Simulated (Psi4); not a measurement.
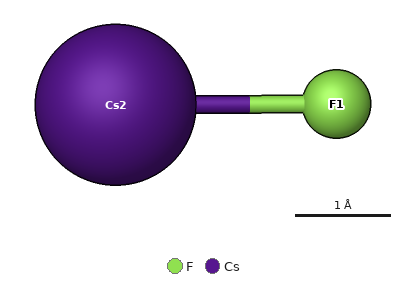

The structure as given in the input (ball-and-stick view, seen on its broad side; atoms are numbered from 1 in the order of the input). Sticks mark near contacts.

**Run report: CsF, geometry relaxation**

- system: CsF, SMILES [F][Cs]
- method: SVWN-RPA/3-21G, RKS (Psi4 1.11)

The run did not end well.

**Input file (csf.py)**
```python
import psi4

psi4.set_memory(1600000000)
psi4.set_num_threads(1)
psi4.set_output_file('run.log', False)

with open('csf.xyz') as f:
    atoms = ''.join(f.readlines()[2:])
geom = psi4.geometry('0 1\n' + atoms + 'symmetry c1')

psi4.set_options(dict(basis='3-21G', geom_maxiter=60, scf_type='pk'))

result = psi4.optimize('SVWN')
print(f'total energy {result:.8f} hartree = {result * 27.211386:.5f} eV')
geom.save_xyz_file('final.xyz', False)
```

**File csf.xyz**
```
2
CsF
F      0.000000     0.000000     0.000000
Cs     0.000000     0.000000     2.345351
```

Launched with:
```bash
python csf.py
```

**Output**
```
-----------------------------------------

    			 OPTKING 3.0: for geometry optimizations

    			        with contributions from

    			-----------------------------------------

		 -- Optimization Parameters --
	GEOM_MAXITER                   =              60
	ALG_GEOM_MAXITER               =              50
	PRINT                          =               1
	OPT_TYPE                       =             MIN
	STEP_TYPE                      =             RFO
	PROGRAM                        =            PSI4
	STEEPEST_DESCENT_TYPE          =         OVERLAP
	CONJUGATE_GRADIENT_TYPE        =        FLETCHER
	OPT_COORDINATES                =        INTERNAL
	RFO_FOLLOW_ROOT                =           False
	RFO_ROOT                       =               0
	ACCEPT_SYMMETRY_BREAKING       =           False
	DYNAMIC_LVL                    =               0
	DYNAMIC_LVL_MAX                =               0
	IRC_STEP_SIZE                  =             0.2
	IRC_DIRECTION                  =         FORWARD
	IRC_POINTS                     =              20
	IRC_MODE                       =          NORMAL
	IRC_CONVERGENCE                =            -0.7
	INTRAFRAG_STEP_LIMIT           =             0.5
	INTRAFRAG_STEP_LIMIT_MIN       =           0.001
	INTRAFRAG_STEP_LIMIT_MAX       =             1.0
	INTERFRAG_STEP_LIMIT           =             0.5
	INTERFRAG_STEP_LIMIT_MIN       =           0.001
	INTERFRAG_STEP_LIMIT_MAX       =             1.0
	ENSURE_BT_CONVERGENCE          =           False
	SIMPLE_STEP_SCALING            =           False
	CONSECUTIVE_BACKSTEPS          =               0
	RFO_NORMALIZATION_MAX          =             100
	RSRFO_ALPHA_MAX                =     100000000.0
	PRINT_TRAJECTORY_XYZ_FILE      =           False
	WRITE_TRAJECTORY               =           False
	FROZEN_DISTANCE                =
	FROZEN_BEND                    =
gradient() will perform analytic gradient computation.

   => Loading Basis Set <=

    Name: 3-21G
    Role: ORBITAL
    Keyword: BASIS

         ---------------------------------------------------------
                                   SCF
                              RKS Reference
                        1 Threads,   1525 MiB Core
         ---------------------------------------------------------

  ==> Geometry <==

    Molecular point group: c1
    Full point group: C_inf_v

    Geometry (in Angstrom), charge = 0, multiplicity = 1:

       Center              X                  Y                   Z               Mass
    ------------   -----------------  -----------------  -----------------  -----------------
         F            0.000000000000     0.000000000000    -2.052021223611    18.998403162730
         CS           0.000000000000     0.000000000000     0.293329776389   132.905451961000

  Running in c1 symmetry.

  Rotational constants: A = ************  B =      0.18437  C =      0.18437 [cm^-1]
  Rotational constants: A = ************  B =   5527.26649  C =   5527.26649 [MHz]
  Nuclear repulsion =  111.685934975894867

  Charge       = 0
  Multiplicity = 1
  Electrons    = 64
  Nalpha       = 32
  Nbeta        = 32

  ==> Algorithm <==

  SCF Algorithm Type is PK.
  DIIS enabled.
  MOM disabled.
  Fractional occupation disabled.
  Guess Type is SAD.
  Energy threshold   = 1.00e-08
  Density threshold  = 1.00e-08
  Integral threshold = 1.00e-12

  ==> Primary Basis <==

  Basis Set: 3-21G
    Blend: 3-21G
    Number of shells: 20
    Number of basis functions: 46
    Number of Cartesian functions: 46
    Spherical Harmonics?: false
    Max angular momentum: 2

  ==> DFT Potential <==

   => LibXC <=

    Version 7.1.2

   => Composite Functional: SVWN <=

    Slater exchange
    Vosko, Wilk & Nusair (VWN5_RPA)

    Deriv               =              1
    GGA                 =          FALSE
    Meta                =          FALSE

    Exchange Hybrid     =          FALSE
    MP2 Hybrid          =          FALSE

   => Exchange Functionals <=

    1.0000         XC_LDA_X

   => Correlation Functionals <=

    1.0000   XC_LDA_C_VWN_RPA

   => LibXC Density Thresholds  <==

    XC_LDA_C_VWN_RPA:  1.00E-15
    XC_LDA_X:  1.00E-15

   => Molecular Quadrature <=

    Radial Scheme          =       TREUTLER
    Pruning Scheme         =           NONE
    Nuclear Scheme         =       TREUTLER

    Blocking Scheme        =         OCTREE
    BS radius alpha        =              1
    Pruning alpha          =              1
    Radial Points          =             75
    Spherical Points       =            302
    Total Points           =          42603
    Total Blocks           =            416
    Max Points             =            256
    Max Functions          =             45
    Weights Tolerance      =       1.00E-15

 [-0.00000000  0.00000000 -0.02906816]]
	   0.070362

	         Geometry (au)                                       Gradient (au)
   0.0000000000   0.0000000000  -3.8777581163		   0.0000000000  -0.0000000000   0.0294294590
   0.0000000000   0.0000000000   0.5543129418		  -0.0000000000   0.0000000000  -0.0290681644

	        --- Internal Coordinate Step in ANG or DEG, aJ/ANG or AJ/DEG ---
	-------------------------------------------------------------------------------
	           Coordinate      Previous         Force          Change          New
	           ----------      --------        ------          ------        ------
	               R(1,2)       2.34535        0.24097        0.19124       2.53659
	-------------------------------------------------------------------------------

	                            ===> Fragment 1 <==

	 Z (Atomic Numbers)          Masses                          Geom
	       9.000000            18.998403          0.00000000  0.00000000 -4.05845697
	      55.000000            132.905452         0.00000000  0.00000000  0.73501180

	 - Coordinate -           - BOHR/RAD -       - ANG/DEG -
	 R(1,2)           =         4.793469           2.536594

	                                 ==> Convergence Check <==

	Measures of convergence in internal coordinates in au.

	Criteria marked as inactive (o), active & met (*), and active & unmet ( ).

	----------------------------------------------------------------------------------------------~
	   Step    Total Energy     Delta E     Max Force     RMS Force      Max Disp      RMS Disp   ~
	----------------------------------------------------------------------------------------------~
	  Convergence Criteria     1.00e-06 *    3.00e-04 *             o    1.20e-03 *             o~
	----------------------------------------------------------------------------------------------~
	     1   -7627.15489339   -7.63e+03      2.92e-02      2.92e-02 o    3.61e-01      3.61e-01 o  ~
	----------------------------------------------------------------------------------------------

   NA   [    32 ]
    NB   [    32 ]

  @RKS Final Energy: -7627.15489339381202

   => Energetics <=

    Nuclear Repulsion Energy =            111.6859349758948667
    One-Electron Energy =              -10698.8296256434605311
    Two-Electron Energy =                3151.6087088753802163
    DFT Exchange-Correlation Energy =    -191.6199116016255459
    Empirical Dispersion Energy =           0.0000000000000000
    VV10 Nonlocal Energy =                  0.0000000000000000
    Total Energy =                      -7627.1548933938120172

Computation Completed

Properties will be evaluated at   0.000000,   0.000000,   0.000000 [a0]

Properties computed using the SCF density matrix

 Multipole Moments:

 ------------------------------------------------------------------------------------
     Multipole            Electronic (a.u.)      Nuclear  (a.u.)        Total (a.u.)
 ------------------------------------------------------------------------------------

 L = 1.  Multiply by 2.5417464519 to convert [e a0] to [Debye]
 Dipole X            :         -0.0000000            0.0000000           -0.0000000
 Dipole Y            :          0.0000000            0.0000000            0.0000000
 Dipole Z            :          7.1598742           -4.4126112            2.7472630
 Magnitude           :                                                    2.7472630

 ------------------------------------------------------------------------------------

	total time  =          2 seconds =       0.03 minutes

         ------------------------------------------------------------
                                   SCF GRAD
         ------------------------------------------------------------

  ==> Geometry <==

    Molecular point group: c1
    Full point group: C_inf_v

    Geometry (in Angstrom), charge = 0, multiplicity = 1:

       Center              X                  Y                   Z               Mass
    ------------   -----------------  -----------------  -----------------  -----------------
         F            0.000000000000     0.000000000000    -2.052021223611    18.998403162730
         CS           0.000000000000     0.000000000000     0.293329776389   132.905451961000

  Nuclear repulsion =  111.685934975894867

  ==> Basis Set <==

  Basis Set: 3-21G
    Blend: 3-21G
    Number of shells: 20
    Number of basis functions: 46
    Number of Cartesian functions: 46
    Spherical Harmonics?: false
    Max angular momentum: 2

  ==> DirectJKGrad: Integral-Direct SCF Gradients <==

    Gradient:                    1
    J tasked:                  Yes
    K tasked:                   No
    wK tasked:                  No
    Integrals threads:           1
    Schwarz Cutoff:          1E-12

  ==> DFT Potential <==

   => LibXC <=

    Version 7.1.2

   => Composite Functional: SVWN <=

    Slater exchange
    Vosko, Wilk & Nusair (VWN5_RPA)

    Deriv               =              1
    GGA                 =          FALSE
    Meta                =          FALSE

    Exchange Hybrid     =          FALSE
    MP2 Hybrid          =          FALSE

   => Exchange Functionals <=

    1.0000         XC_LDA_X

   => Correlation Functionals <=

    1.0000   XC_LDA_C_VWN_RPA

   => LibXC Density Thresholds  <==

    XC_LDA_C_VWN_RPA:  1.00E-15
    XC_LDA_X:  1.00E-15

   => Molecular Quadrature <=

    Radial Scheme          =       TREUTLER
    Pruning Scheme         =           NONE
    Nuclear Scheme         =       TREUTLER

    Blocking Scheme        =         OCTREE
    BS radius alpha        =              1
    Pruning alpha          =              1
    Radial Points          =             75
    Spherical Points       =            302
    Total Points           =          42603
    Total Blocks           =            416
    Max Points             =            256
    Max Functions          =             45
    Weights Tolerance      =       1.00E-15

  -Total Gradient:
     Atom            X                  Y                   Z
    ------   -----------------  -----------------  -----------------
       1        0.000000000006    -0.000000000001     0.029429458978
       2       -0.000000000006     0.000000000001    -0.029068164357

	total time  =          1 seconds =       0.02 minutes

    			-----------------------------------------

    			 OPTKING 3.0: for geometry optimizations

    			        with contributions from

    			-----------------------------------------

	                            ===> Fragment 1 <==

	 Z (Atomic Numbers)          Masses                          Geom
	       9.000000            18.998403          0.00000000  0.00000000 -3.87775812
	      55.000000            132.905452         0.00000000  0.00000000  0.55431294

	 - Coordinate -           - BOHR/RAD -       - ANG/DEG -
	 R(1,2)           =         4.432071           2.345351

	        --- Internal Coordinate Step in ANG or DEG, aJ/ANG or AJ/DEG ---
	-------------------------------------------------------------------------------
	           Coordinate      Previous         Force          Change          New
	           ----------      --------        ------          ------        ------
	               R(1,2)       2.34535        0.24097        0.19124       2.53659
	-------------------------------------------------------------------------------

	                                 ==> Convergence Check <==

	Measures of convergence in internal coordinates in au.

	Criteria marked as inactive (o), active & met (*), and active & unmet ( ).

	----------------------------------------------------------------------------------------------~
	   Step    Total Energy     Delta E     Max Force     RMS Force      Max Disp      RMS Disp   ~
	----------------------------------------------------------------------------------------------~
	  Convergence Criteria     1.00e-06 *    3.00e-04 *             o    1.20e-03 *             o~
	----------------------------------------------------------------------------------------------~
	     1   -7627.15489339   -7.63e+03      2.92e-02      2.92e-02 o    3.61e-01      3.61e-01 o  ~
	----------------------------------------------------------------------------------------------

Next Geometry in Ang
	Fragment 1 (Ang)

	    F   0.0000000000   0.0000000000  -2.1476429405
	   Cs   0.0000000000   0.0000000000   0.3889514933

    Structure for next step:
    Molecular point group: c1
    Full point group: C_inf_v

    Geometry (in Angstrom), charge = 0, multiplicity = 1:

    F            0.000000000000     0.000000000000    -2.219346108076
    CS           0.000000000000     0.000000000000     0.317248325759

gradient() will perform analytic gradient computation.

   => Loading Basis Set <=

    Name: 3-21G
    Role: ORBITAL
    Keyword: BASIS

         ---------------------------------------------------------
                                   SCF
                              RKS Reference
                        1 Threads,   1525 MiB Core
         ---------------------------------------------------------

  ==> Geometry <==

    Molecular point group: c1
    Full point group: C_inf_v

    Geometry (in Angstrom), charge = 0, multiplicity = 1:

       Center              X                  Y                   Z               Mass
    ------------   -----------------  -----------------  -----------------  -----------------
         F            0.000000000000     0.000000000000    -2.219346108076    18.998403162730
         CS           0.000000000000     0.000000000000     0.317248325759   132.905451961000

  Running in c1 symmetry.

  Rotational constants: A = ************  B =      0.15762  C =      0.15762 [cm^-1]
  Rotational constants: A = ************  B =   4725.24171  C =   4725.24171 [MHz]
  Nuclear repulsion =  103.265510555288401

  Charge       = 0
  Multiplicity = 1
  Electrons    = 64
  Nalpha       = 32
  Nbeta        = 32

  ==> Algorithm <==

  SCF Algorithm Type is PK.
  DIIS enabled.
  MOM disabled.
  Fractional occupation disabled.
  Guess Type is READ.
  Energy threshold   = 1.00e-08
  Density threshold  = 1.00e-08
  Integral threshold = 1.00e-12

  ==> Primary Basis <==

  Basis Set: 3-21G
    Blend: 3-21G
    Number of shells: 20
    Number of basis functions: 46
    Number of Cartesian functions: 46
    Spherical Harmonics?: false
    Max angular momentum: 2

  ==> DFT Potential <==

   => LibXC <=

    Version 7.1.2

   => Composite Functional: SVWN <=

    Slater exchange
    Vosko, Wilk & Nusair (VWN5_RPA)

    Deriv               =              1
    GGA                 =          FALSE
    Meta                =          FALSE

    Exchange Hybrid     =          FALSE
    MP2 Hybrid          =          FALSE

   => Exchange Functionals <=

    1.0000         XC_LDA_X

   => Correlation Functionals <=

    1.0000   XC_LDA_C_VWN_RPA

   => LibXC Density Thresholds  <==

    XC_LDA_C_VWN_RPA:  1.00E-15
    XC_LDA_X:  1.00E-15

   => Molecular Quadrature <=

    Radial Scheme          =       TREUTLER
    Pruning Scheme         =           NONE
    Nuclear Scheme         =       TREUTLER

    Blocking Scheme        =         OCTREE
    BS radius alpha        =              1
    Pruning alpha          =              1
    Radial Points          =             75
    Spherical Points       =            302
    Total Points           =          42621
    Total Blocks           =            417
    Max Points             =            255
    Max Functions          =             45
    Weights Tolerance      =       1.00E-15

   => Loading Basis Set <=

    Name: 3-21G
    Role: ORBITAL
    Keyword: BASIS

  Reading orbitals from file s0/run.default.3472386.180.npy, no projection.

  ==> Integral Setup <==

  Using in-core PK algorithm.
   Calculation information:
      Number of atoms:                   2
      Number of AO shells:              20
      Number of primitives:             45
      Number of atomic orbitals:        46
      Number of basis functions:        46

      Integral cutoff                 1.00e-12
      Number of threads:                 1

  Performing in-core PK
  Using 1169642 doubles for integral storage.
  We computed 18288 shell quartets total.
  Whereas there are 22155 unique shell quartets.

  ==> DiskJK: Disk-Based J/K Matrices <==

    J tasked:                  Yes
    K tasked:                   No
    wK tasked:                  No
    Memory [MiB]:             1135
    Schwarz Cutoff:          1E-12

  Cached 100.0% of DFT collocation blocks in 0.009 [GiB].

  Minimum eigenvalue in the overlap matrix is 1.3070295909E-03.
  Reciprocal condition number of the overlap matrix is 3.0283434381E-04.
    Using symmetric orthogonalization.

  ==> Pre-Iterations <==

  SCF Guess: Orbitals guess was supplied from a previous computation.

   -------------------------------------------------------
    Irrep   Nso     Nmo     Nalpha   Nbeta   Ndocc  Nsocc
   -------------------------------------------------------
     A         46      46      32      32      32       0
   -------------------------------------------------------
    Total      46      46      32      32      32       0
   -------------------------------------------------------

  ==> Iterations <==

                        Total Energy        Delta E     RMS |[F,P]|

   @RKS iter   0: -7627.15459404611829   -7.62715e+03   4.03245e-03
   @RKS iter   1: -7626.08364690358212    1.07095e+00   2.05133e-02 ADIIS/DIIS
   @RKS iter   2: -7626.08005973781655    3.58717e-03   4.54733e-02 ADIIS/DIIS
   @RKS iter   3: -7627.05759293729170   -9.77533e-01   1.16269e-02 ADIIS/DIIS
   @RKS iter   4: -7626.04681686422191    1.01078e+00   2.13979e-02 ADIIS/DIIS
   @RKS iter   5: -7627.14735088553243   -1.10053e+00   2.81875e-03 ADIIS/DIIS
   @RKS iter   6: -7626.08694699288390    1.06040e+00   2.02112e-02 ADIIS/DIIS
   @RKS iter   7: -7626.07346507295460    1.34819e-02   2.06070e-02 ADIIS/DIIS
   @RKS iter   8: -7626.04888393579495    2.45811e-02   2.12634e-02 ADIIS/DIIS
   @RKS iter   9: -7626.05119877673405   -2.31484e-03   2.12046e-02 ADIIS/DIIS
[... 81 lines of further cycles ...]
   @RKS iter  91: -7627.16024700244179   -1.99530e-03   7.16905e-04 ADIIS/DIIS
   @RKS iter  92: -7627.15755211568467    2.69489e-03   1.61512e-03 ADIIS/DIIS
   @RKS iter  93: -7627.15332810073687    4.22401e-03   2.34540e-03 ADIIS/DIIS
   @RKS iter  94: -7627.15909537862535   -5.76728e-03   9.07400e-04 ADIIS/DIIS
   @RKS iter  95: -7627.15782555592887    1.26982e-03   1.56142e-03 ADIIS/DIIS
   @RKS iter  96: -7626.14765022984102    1.01018e+00   1.96428e-02 ADIIS/DIIS
   @RKS iter  97: -7626.15102693245080   -3.37670e-03   1.97542e-02 ADIIS/DIIS
   @RKS iter  98: -7626.13507200658023    1.59549e-02   1.96852e-02 ADIIS/DIIS
   @RKS iter  99: -7627.00877979469897   -8.73708e-01   1.05598e-02 ADIIS/DIIS
   @RKS iter 100: -7626.82251510925198    1.86265e-01   1.53804e-02 ADIIS/DIIS

PsiException: Could not converge SCF iterations in 100 iterations.

  Failed to converge.
```

**Standard output**
```
Traceback (most recent call last):
  [frames left out]
psi4.driver.p4util.exceptions.SCFConvergenceError: Could not converge SCF iterations in 100 iterations.
```

**Outcome**

```json
{"quantity": "outcome", "value": "not converged"}
{"quantity": "hardware", "value": "1 thread of AMD EPYC (Zen 3), 192 GiB of memory available, shared host"}
{"quantity": "wall time", "value": "11 s"}
{"quantity": "peak memory", "value": "0.22 GiB"}
```

**What went wrong**

The run did not converge: “psi4.driver.p4util.exceptions.SCFConvergenceError: Could not converge SCF iterations in 100 iterations.” Its last values are not results.
